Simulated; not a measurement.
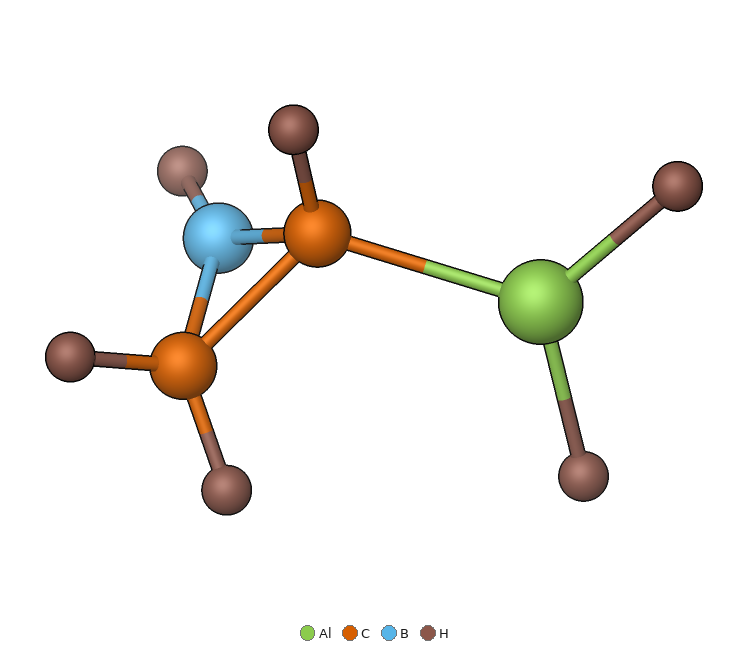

Computed geometry: PBE0-D4/def2-TZVP optimisation. No frequency run is at hand to confirm it as a minimum. Level of theory: RKS B3LYP-D4/def2-TZVPP.

> What is the dispersion correction?

−27.7 kJ/mol.

Timing: the B3LYP-D4/def2-TZVPP run behind this (10 atoms in its input) took 1.4 s on 2 threads of AMD EPYC 9R45. The host was shared with other jobs. The program was a development build.
